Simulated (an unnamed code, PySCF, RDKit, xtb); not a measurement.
**Which structure has the formula CH2CaMgSi?**

Task: start from the formula CH2CaMgSi, draw up candidate structures, narrow them down in stages, and characterise the one that lies lowest at 298.15 K.

Plan: many cheap relaxations first (GFN2-xTB), then density-functional screening, relaxation at r2SCAN-D4/def2-SVP, vibrations and a final energy. The numbers are computed, not measured.

7 further runs of the same task are left out: 7 set aside as unsound or not needed.

## 1. Drawing up candidates

A program enumerates the bonding patterns with one Lewis structure each (two rings at most, one unusual centre or charged pair), with their diastereomers. O–O, O–halogen and N–halogen bonds and N–N–N chains are not drawn. That gives 64 candidates.

c010 [SiH2]1[C+]2[Ca][Mg-]12; c028 [MgH][Ca-]1[CH]=[Si+]1; c039 [CH+]=[Si@@H-]1[Mg][Ca]1; c048 [Mg]1[C@@H]2[CaH-][Si+]12; c063 [SiH2]=[C]1[Mg][Ca]1; c077 [MgH][C@@H]1[Si][Ca]1 (triplet); c085 C#[Si][Mg][CaH]; c092 [CH]1=[Si+][CaH-][Mg]1; c108 [CH2]1[Mg][Ca][Si]1; c122 [MgH][C]1=[SiH][Ca]1; c128 [MgH][C](=[Si])[CaH]; c133 [SiH][C@@H]1[Mg][Ca]1 (triplet); c138 [CaH][C@@H]1[Mg][Si]1; c142 [CH2]1[Si][Mg][Ca]1; c156 C#[Si][Ca][MgH]; c160 [CH2]1[Si+]2[Mg][Ca-]12; c226 [Si]=[CH][Mg][CaH] (triplet); c248 [C]1[Mg][SiH2][Ca]1; c300 [MgH][C](=[Si])[CaH] (triplet); c328 [C]1[Mg][SiH2][Ca]1 (triplet); c363 [MgH][Si@@H-]1=[C+][Ca]1; c364 [CH2]1[Mg][Ca][Si]1 (triplet); c373 [C+]#[SiH-][Ca][MgH]; c395 [MgH][C]1=[Si+][CaH-]1; c407 [CaH][Mg-]1[C+]=[SiH]1; c411 [C]1[Mg][Ca][SiH2]1 (triplet); c424 [CaH][Mg-]1[CH]=[Si+]1; c428 [CaH][C]1=[Si+][MgH-]1; c436 [SiH]#[C][Mg][CaH]; c437 [CaH][Si]1=[CH][Mg]1; c439 C=[Si]1[Mg][Ca]1; c473 [Mg]1[C+]2[SiH2][Ca-]12; c474 [MgH][Ca][C]#[SiH]; c479 [CaH][C@@H]1[Mg][Si]1 (triplet); c493 [CH]1=[SiH][Mg][Ca]1; c495 [MgH-]1[C@@H]2[Ca][Si+]12; c511 [MgH][Ca-]1[C+]=[SiH]1; c521 [MgH][Ca][CH]=[Si]; c533 [Mg]1[C@@H]2[SiH+][Ca-]12; c583 [C+]#[Si-]([MgH])[CaH]; and 24 more.

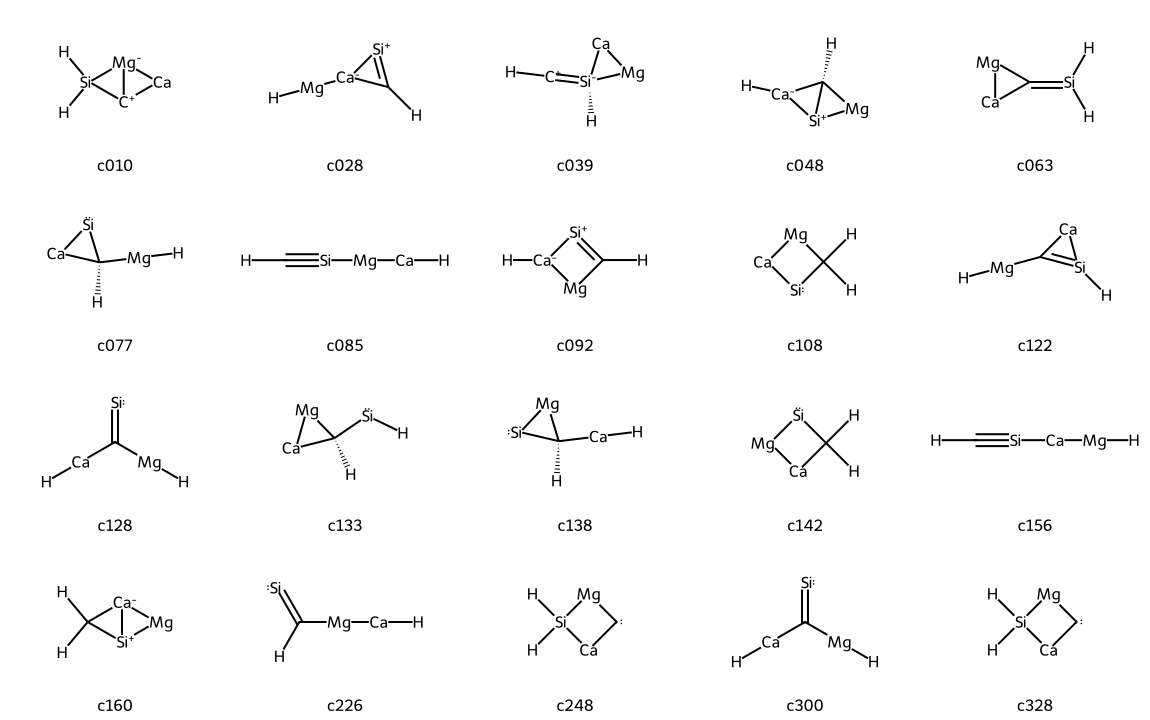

Structural formulas of the candidates (the first 20).

Candidates are built by distance geometry, with a force field where one applies, in up to four conformers (letters a to d). 16 starts with atoms placed at random are added, to find patterns that the rules miss.

## 2. Search with GFN2-xTB

All 83 starts are relaxed the same way. One of them, c541 (atoms placed at random), in full:

The input, start.xyz:

```xyz
6
c541
C     -0.012740     1.347150     0.422620
Ca     1.930050    -0.704150    -0.137680
Mg    -1.868040     0.091550    -0.622190
Si    -1.121000    -0.824810     1.423860
H      0.721590    -0.600740     1.905810
H      0.955240    -0.165120    -1.956700
```

The run is started by

```
$ xtb start.xyz --gfn 2 --opt
```

Standard output (excerpt; [...] marks lines left out):

```text
* xtb version 6.7.1
[...]
          :  # basis functions                  36          :
[...]
          :  # electrons                        14          :
[...]
          :  Hamiltonian                  GFN2-xTB          :
[...]
          :  net charge                          0          :
          :  unpaired electrons                  0          :
[...]
   *** convergence criteria satisfied after 46 iterations ***
[...]
   *** GEOMETRY OPTIMIZATION CONVERGED AFTER 22 ITERATIONS ***
[...]
   *** convergence criteria satisfied after 3 iterations ***
[...]
         ::                     SUMMARY                     ::
         :::::::::::::::::::::::::::::::::::::::::::::::::::::
         :: total energy              -5.727114972859 Eh    ::
         :: gradient norm              0.000353505424 Eh/a0 ::
         :: HOMO-LUMO gap              0.919833122126 eV    ::
         ::.................................................::
         :: SCC energy                -5.762866416934 Eh    ::
         :: -> isotropic ES            0.047459284363 Eh    ::
         :: -> anisotropic ES          0.004574742007 Eh    ::
         :: -> anisotropic XC         -0.005472571572 Eh    ::
         :: -> dispersion             -0.005773825059 Eh    ::
         :: repulsion energy           0.035751444074 Eh    ::
         :: add. restraining           0.000000000000 Eh    ::
         :: total charge              -0.000000000000 e     ::
         :::::::::::::::::::::::::::::::::::::::::::::::::::::
[...]
         7        2.0000           -0.2723452              -7.4109 (HOMO)
         8                         -0.2385420              -6.4911 (LUMO)
[...]
          | TOTAL ENERGY               -5.727114972859 Eh   |
          | GRADIENT NORM               0.000353505424 Eh/α |
          | HOMO-LUMO GAP               0.919833122126 eV   |
           -------------------------------------------------
[...]
```

## 3. Distinct minima at GFN2-xTB

83 of the 83 relaxations converged; 30 ended on a minimum already found. 53 distinct structures remain, the lowest 22 here:

| label | start | SMILES after | spin | energy (kcal/mol) | note |
| --- | --- | --- | --- | --- | --- |
| c883a | drawn and random | [Mg][CaH]1[CH][Si]1 ‡ | singlet | 0.0 | bonds changed |
| c298 | random | [Mg][CaH]1[CH][Si]1 ‡ | singlet | 0.1 |  |
| c138a | drawn | [Mg]1[CH]2[Si][CaH]12 ‡ | singlet | 8.9 | bonds changed |
| c424a | drawn and random | [Ca][Mg]1[CH][Si]1.[H] ‡ | singlet | 9.3 | loosely bound |
| c824 | random | [Ca][Mg]1[CH][Si]1.[H] ‡ | singlet | 9.4 | loosely bound |
| c857a | drawn | [MgH]1[C]2[CaH][Si]12 ‡ | singlet | 10.0 | bonds changed |
| c428a | drawn | [MgH]1[C]2[CaH][Si]12 ‡ | singlet | 10.0 | bonds changed |
| c839 | random and drawn | [C]12[Mg]3[Si]1[CaH]23.[H] ‡ | singlet | 10.1 | loosely bound |
| c437a | drawn | [H].[Mg][CH][Si][Ca] ‡ | singlet | 10.6 | loosely bound |
| c726a | drawn | [Mg][Si]1[CH][CaH]1 ‡ | singlet | 11.7 | bonds changed |
| c583a | drawn | [MgH][C]1[Si][CaH]1 ‡ | singlet | 12.2 | bonds changed |
| c128a | drawn | [MgH]1[C]2[Si][CaH]12 ‡ | singlet | 12.3 | bonds changed |
| c153 | random and drawn | [C]12[MgH]3[Si]1[Ca]23.[H] ‡ | singlet | 12.9 | loosely bound |
| c923a | drawn | [CH]1[MgH][Ca][Si]1 ‡ | singlet | 13.4 | bonds changed |
| c864a | drawn | [CH]1[MgH][Ca][Si]1 ‡ | singlet | 14.4 | bonds changed |
| c363a | drawn | [MgH2][Si]1[C][Ca]1 ‡ | singlet | 16.1 | bonds changed |
| c162 | random and drawn | C=[Si]1[Mg][Ca]1 | singlet | 18.7 |  |
| c108a | drawn | [CH2]1[Mg][Ca][Si]1 | singlet | 18.7 |  |
| c898a | drawn | [CH][Si][Mg][Ca].[H] ‡ | singlet | 21.6 | loosely bound |
| c160a | drawn | [H]1[CH][Si][Mg][Ca]1 ‡ | singlet | 22.6 | bonds changed |
| c722a | drawn | [CH2]1[Mg][Ca][Si]1 | singlet | 23.2 | bonds changed |
| c077a | drawn | [H].[Mg][CH][Si][Ca] | triplet | 26.3 | loosely bound |

‡ marks the bonded skeleton alone, with all bonds drawn single: no Lewis structure was assigned that passes a check against the bond lengths.

GFN2-xTB has no spin polarisation, so it can't rank spin states and is rough for open shells.

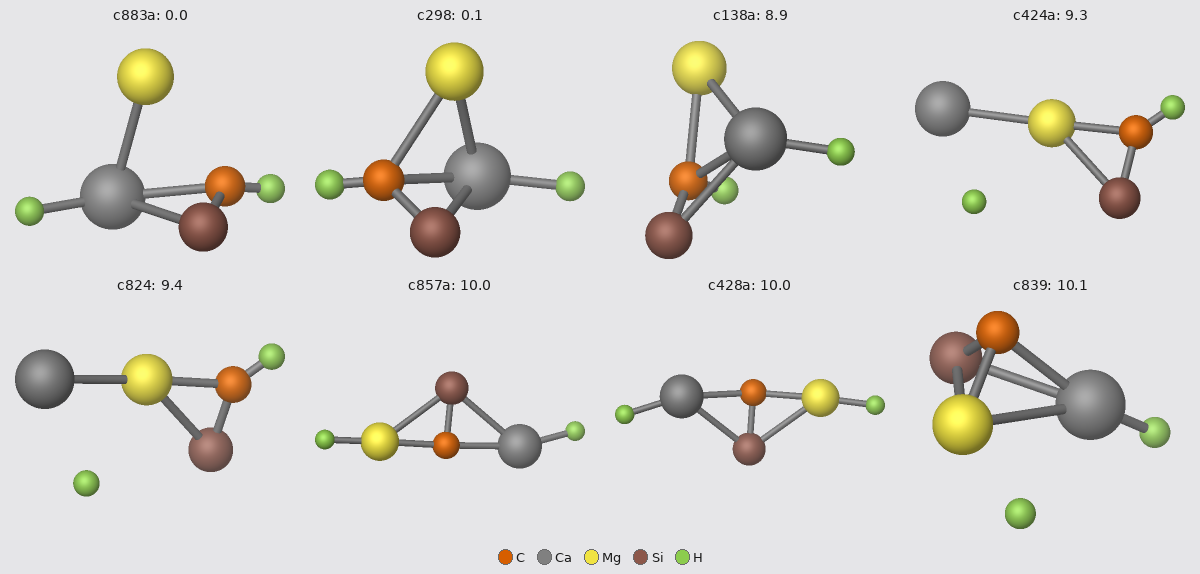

The 8 lowest minima that did not fall apart, with their GFN2-xTB energies in kcal/mol.

## 4. Screening with a density functional

A choice of the minima (the low ones first, few conformers of a pattern, up to a cap) and the lowest that fell apart get a single point at r2SCAN-D4/def2-SVP on the tight-binding geometry, and one at HF/STO-3G for comparison. The lowest singlets are also tried as triplets at the same geometry (label ending in t). Within 30 kcal/mol but not screened, among others: c153, c108a, c898a, c160a, c722a, c077a, c479a, c682a, c495a, c028a. The first, c883a:

The input, input.yaml:

```yaml
crystal:
  periodic: [false, false, false]
  atoms:
    - {symbol: C, position_ang: [-0.253477, 1.304385, -2.767391]}
    - {symbol: Ca, position_ang: [0.044768, 1.426883, -0.400514]}
    - {symbol: Mg, position_ang: [-0.264453, 3.930188, -1.635232]}
    - {symbol: Si, position_ang: [1.479897, 1.210181, -2.784206]}
    - {symbol: H, position_ang: [-0.969444, 0.836313, -3.443448]}
    - {symbol: H, position_ang: [1.269262, 1.819568, 0.973802]}
basis:
  gaussian:
    orbitals: def2-SVP
hamiltonian:
  xc: r2scan
  dispersion: d4
scf:
  lower_state_search: off
```

The run is started by

```
$ dft run input.yaml --threads 1 --pin off --max-ram 2610MiB --events-out events.jsonl --progress --plain --runs-dir runs
```

Standard output (excerpt; [...] marks lines left out):

```text
Warning: RAYON_NUM_THREADS=1 ignored (pool sized by the plan → 1); use --threads N
Functional definition: r2SCAN
  name "r2SCAN"
[...]
933 factors; their error is unknown
[...]
mean field -32815.04850612 eV, -1205.9307897612 hartree, gradient 5.0e-6 eV, S^2 0.000000; 0 other end points of the search recorded, 0 dependent functions left out
reference -32815.04852493 eV, -1205.9307904524 hartree; 27, 27 occupied and 57, 57 virtual orbitals, 933 factors
Total energy: -32815.09551935 eV, -1205.9325174655 hartree
Checks for a lower state left out: stability, starts, cluster_reference, orbital_swaps, neighbouring_geometries, increment
```

It took 2.6 s on 1 thread of Intel Xeon Platinum 8375C at 2.90GHz (Ice Lake), shared host.

Relative energies in kcal/mol, each column from its lowest structure that stays in one piece:

| label | SMILES | spin | GFN2-xTB | HF/STO-3G | r2SCAN-D4/def2-SVP |
| --- | --- | --- | --- | --- | --- |
| c162 | C=[Si]1[Mg][Ca]1 | singlet | 18.7 | 5.2 | 0.0 |
| c857a | [MgH]1[C]2[CaH][Si]12 ‡ | singlet | 10.0 | 25.1 | 8.6 |
| c428a | [MgH]1[C]2[CaH][Si]12 ‡ | singlet | 10.0 | 25.6 | 10.4 |
| c162t | C=[Si]1[Mg][Ca]1 | triplet | – | – | 12.1 |
| c583a | [MgH][C]1[Si][CaH]1 ‡ | singlet | 12.2 | 28.4 | 15.9 |
| c128a | [MgH]1[C]2[Si][CaH]12 ‡ | singlet | 12.3 | 29.8 | 16.9 |
| c726a | [Mg][Si]1[CH][CaH]1 ‡ | singlet | 11.7 | 79.2 | 19.2 |
| c437a | [H].[Mg][CH][Si][Ca] ‡ | singlet | 10.6 | 56.2 | 22.7 |
| c138a | [Mg]1[CH]2[Si][CaH]12 ‡ | singlet | 8.9 | 47.9 | 23.0 |
| c363a | [MgH2][Si]1[C][Ca]1 ‡ | singlet | 16.1 | 78.2 | 28.5 |
| c298 | [Mg][CaH]1[CH][Si]1 ‡ | singlet | 0.1 | 56.5 | 29.8 |
| c883a | [Mg][CaH]1[CH][Si]1 ‡ | singlet | 0.0 | 53.3 | 29.8 |
| c923a | [CH]1[MgH][Ca][Si]1 ‡ | singlet | 13.4 | 0.0 | 38.9 |
| c839 | [C]12[Mg]3[Si]1[CaH]23.[H] ‡ | singlet | 10.1 | 84.6 | 41.1 |
| c857at | [MgH]1[C]2[CaH][Si]12 ‡ | triplet | – | – | 42.4 |
| c424a | [Ca][Mg]1[CH][Si]1.[H] ‡ | singlet | 9.3 | 51.7 | 43.7 |
| c824 | [Ca][Mg]1[CH][Si]1.[H] ‡ | singlet | 9.4 | 52.3 | 44.5 |
| c864a | [CH]1[MgH][Ca][Si]1 ‡ | singlet | 14.4 | 38.1 | 48.0 |

‡ marks the bonded skeleton alone, with all bonds drawn single: no Lewis structure was assigned that passes a check against the bond lengths.

Measured from c162, GFN2-xTB misplaces c824 by 54 kcal/mol against r2SCAN-D4/def2-SVP, so minima dropped on its energies alone could hide the lowest isomer.

## 5. Third filter: density-functional geometries

6 candidates are relaxed at r2SCAN-D4/def2-SVP (chosen among the lowest in one piece, with other spins of them); 1 did not finish. The first, c162:

The input, input.yaml:

```yaml
basis:
  gaussian:
    orbitals: def2-SVP
crystal:
  periodic: [false, false, false]
  atoms:
    - {symbol: C, position_ang: [-1.014735, -0.533569, -1.015722]}
    - {symbol: Ca, position_ang: [1.490562, 1.468283, -0.829694]}
    - {symbol: Mg, position_ang: [1.322208, -0.523264, 1.608643]}
    - {symbol: Si, position_ang: [-0.835497, 0.666131, 0.301919]}
    - {symbol: H, position_ang: [-1.719672, -1.357967, -0.953237]}
    - {symbol: H, position_ang: [-0.670816, -0.373454, -2.047920]}
hamiltonian:
  xc: r2scan
  dispersion: d4
scf:
  lower_state_search: off
relax:
  f_tol: 0.003
```

The run is started by

```
$ dft run input.yaml --threads 1 --pin off --max-ram 2610MiB --events-out events.jsonl --progress --plain --runs-dir runs
```

Standard output (excerpt; [...] marks lines left out):

```text
Warning: RAYON_NUM_THREADS=1 ignored (pool sized by the plan → 1); use --threads N
[...]
[... 2 set-up lines as earlier in the session ...]
[...]
933 factors; their error is unknown
[...]
mean field -32816.35101894 eV, -1205.9786562245 hartree, gradient 3.6e-6 eV, S^2 0.000000; 0 other end points of the search recorded, 0 dependent functions left out
[...]
reference -32816.35103755 eV, -1205.9786569084 hartree; 27, 27 occupied and 57, 57 virtual orbitals, 933 factors
[...]
Atom 2 at     1.155874    -0.377677     1.911307 Å, force     0.001741    -0.000358     0.001495 eV/Å
Atom 3 at    -0.928192     0.590473     0.497811 Å, force    -0.001380     0.000069    -0.001751 eV/Å
Atom 4 at    -1.142821    -1.453078    -1.076420 Å, force    -0.000812     0.000603     0.000195 eV/Å
Atom 5 at    -0.928442     0.060714    -2.048459 Å, force    -0.001027     0.000676    -0.000755 eV/Å
Dipole moment:     0.668377     0.182857    -0.746490 e Å
Checks for a lower state left out: stability, starts, cluster_reference, orbital_swaps, neighbouring_geometries, increment
```

Wall time 50 s (1 thread of Intel Xeon Platinum 8375C at 2.90GHz (Ice Lake), shared host).

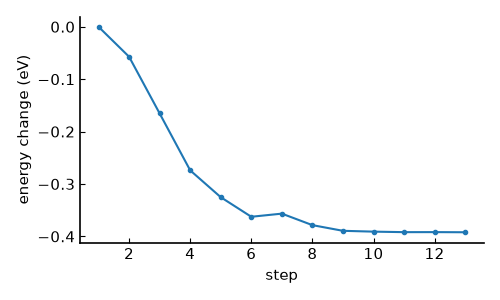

Energy along the run, all evaluated steps.

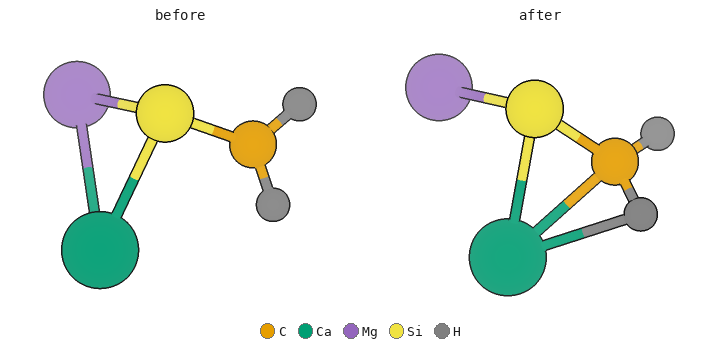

Before and after, at one scale.

After the run. Bond lengths: C1–Ca2 2.492 Å, C1–Si4 1.822 Å, Ca2–Si4 2.784 Å, Mg3–Si4 2.698 Å, C1–H5 1.103 Å, C1–H6 1.111 Å. Angles: C1–Ca2–Si4 39.9°, Ca2–C1–Si4 78.7°, C1–Si4–Ca2 61.4°, C1–Si4–Mg3 102.4°, Ca2–Si4–Mg3 75.5°, Ca2–C1–H5 136.7°, Ca2–C1–H6 78.0°, Si4–C1–H5 122.6°, Si4–C1–H6 123.1°, H5–C1–H6 109.8°.

## 6. The relaxed candidates

| label | spin | r2SCAN-D4/def2-SVP (kcal/mol) | r2SCAN-D4/def2-SVP, relaxed (kcal/mol) | time | note |
| --- | --- | --- | --- | --- | --- |
| c162 | singlet | 0.0 | 0.0 | 50 s | rearranged to [H]1[CH]2[Si]3[Mg][Ca]123 ‡ |
| c857a | singlet | 8.6 | 1.0 | 61 s | rearranged to [MgH][C]1[Si][CaH]1 ‡ |
| c583a | singlet | 15.9 | 1.0 | 53 s | same minimum as c857a |
| c428a | singlet | 10.4 | 1.0 | 62 s | same minimum as c857a |
| c128a | singlet | 16.9 | 1.0 | 49 s | same minimum as c857a |

‡ marks the bonded skeleton alone, with all bonds drawn single: no Lewis structure was assigned that passes a check against the bond lengths.

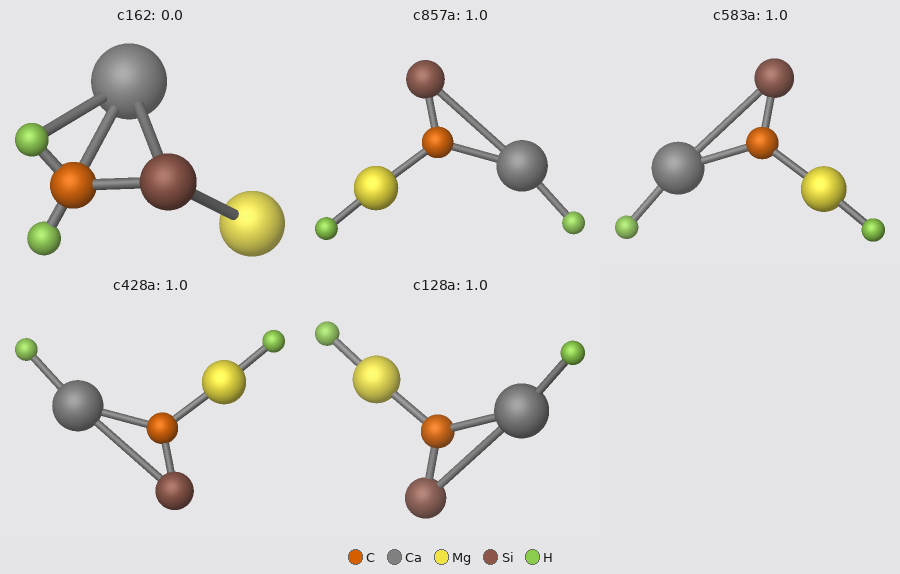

The relaxed structures, with energies at r2SCAN-D4/def2-SVP in kcal/mol.

## 7. Are they minima? Harmonic frequencies

The lowest few in one piece go on as finalists. Harmonic vibrations at r2SCAN-D4/def2-SVP test each finalist and give the zero-point energy and the thermal terms. The first, c162:

The input, input.yaml:

```yaml
crystal:
  periodic: [false, false, false]
  atoms:
    - {symbol: C, position_ang: [-0.850916, -0.390335, -1.035858]}
    - {symbol: Ca, position_ang: [1.266547, 0.916063, -1.184392]}
    - {symbol: Mg, position_ang: [1.155874, -0.377677, 1.911307]}
    - {symbol: Si, position_ang: [-0.928192, 0.590473, 0.497811]}
    - {symbol: H, position_ang: [-1.142821, -1.453078, -1.076420]}
    - {symbol: H, position_ang: [-0.928442, 0.060714, -2.048459]}
basis:
  gaussian:
    orbitals: def2-SVP
scf:
  lower_state_search: off
hamiltonian:
  xc: {name: r2SCAN}
  dispersion: d4
phonons: {}
```

The run is started by

```
$ dft run input.yaml --threads 1 --pin off --max-ram 2610MiB --events-out events.jsonl --progress --plain --runs-dir runs
```

Standard output (excerpt; [...] marks lines left out):

```text
Warning: RAYON_NUM_THREADS=1 ignored (pool sized by the plan → 1); use --threads N
[... 2 set-up lines as earlier in the session ...]
[...]
933 factors; their error is unknown
[...]
mean field -32816.74406445 eV, -1205.9931003806 hartree, gradient 3.7e-6 eV, S^2 0.000000; 0 other end points of the search recorded, 0 dependent functions left out
[...]
reference -32816.74408560 eV, -1205.9931011576 hartree; 27, 27 occupied and 57, 57 virtual orbitals, 933 factors
[...]
Atom 4 at    -1.142821    -1.453078    -1.076420 Å, force    -0.000778     0.000580     0.000182 eV/Å
Atom 5 at    -0.928442     0.060714    -2.048459 Å, force    -0.001009     0.000654    -0.000780 eV/Å
Dipole moment:     0.668366     0.182852    -0.746489 e Å
Vibrations: 119.48 129.67 195.86 241.68 262.36 447.38 640.24 689.92 769.96 1365.80 2977.15 3105.55 cm⁻¹, zero-point energy 0.678507 eV
Checks for a lower state left out: stability, starts, cluster_reference, orbital_swaps, neighbouring_geometries, increment
```

Wall time 99 s (1 thread of Intel Xeon Platinum 8375C at 2.90GHz (Ice Lake), shared host).

## 8. Zero-point energy and free-energy terms

At 298.15 K and 1 atm, ideal gas, rigid rotor and harmonic oscillator:

| label | SMILES | spin | point group | lowest mode (cm⁻¹) | zero-point (kcal/mol) | G − E (kcal/mol) |
| --- | --- | --- | --- | --- | --- | --- |
| c162 | [H]1[CH]2[Si]3[Mg][Ca]123 ‡ | singlet | C1 | 119 | 15.6 | -4.3 |
| c857a | [MgH][C]1[Si][CaH]1 ‡ | singlet | Cs | 70 | 8.8 | -12.4 |

Chiral structures get −RT ln 2 for their mirror image.

‡ marks the bonded skeleton alone, with all bonds drawn single: no Lewis structure was assigned that passes a check against the bond lengths.

## 9. Energies at the top level

Single points at CCSD(T)/def2-TZVP on the refined geometries decide the order.

c162, CCSD(T)/def2-TZVP:

input.yaml, as its differences from that of step 7:

```diff
@@ -10,9 +10,3 @@
 basis:
-  gaussian:
-    orbitals: def2-SVP
-scf:
-  lower_state_search: off
-hamiltonian:
-  xc: {name: r2SCAN}
-  dispersion: d4
-phonons: {}
+  gaussian: {orbitals: def2-TZVP}
+correlation: {method: ccsd_t, frozen_orbitals: {H: 0, Si: 5, Ca: 5, Mg: 1, C: 1}}
```

The run is started by

```
$ dft run input.yaml --threads 1 --pin off --max-ram 2610MiB --events-out events.jsonl --progress --plain --runs-dir runs
```

Standard output (excerpt; [...] marks lines left out):

```text
Warning: RAYON_NUM_THREADS=1 ignored (pool sized by the plan → 1); use --threads N
Functional definition: HF
  name "HF"
[...]
1181 factors; integrals over basis functions are off by at most 1.4e-3 eV
[...]
mean field -32769.02998592 eV, -1204.2396403363 hartree, gradient 2.9e-6 eV, S^2 0.000000; 5 other end points of the search recorded, 0 dependent functions left out; unrestricted orbitals would lower it
[...]
reference -32769.02998592 eV, -1204.2396403363 hartree; 15, 15 occupied and 121, 121 virtual orbitals, 1181 factors
second order -18.90512253 eV of doubles, -0.00000000 eV of singles
cycle   1  -20.00707431 eV  change   -5.3e-1 eV  update   2.9e-2
[...]
cycle  12  -20.03898072 eV  change    1.2e-5 eV  update   2.7e-5
perturbative correction -0.89861163 eV, -0.0330233682 hartree
Total energy: -32789.96757827 eV, -1205.0090826631 hartree
```

It took 62 s on 1 thread of Intel Xeon Platinum 8375C at 2.90GHz (Ice Lake), shared host; peak memory 1.1 GiB.

[end of part 1 of 2]
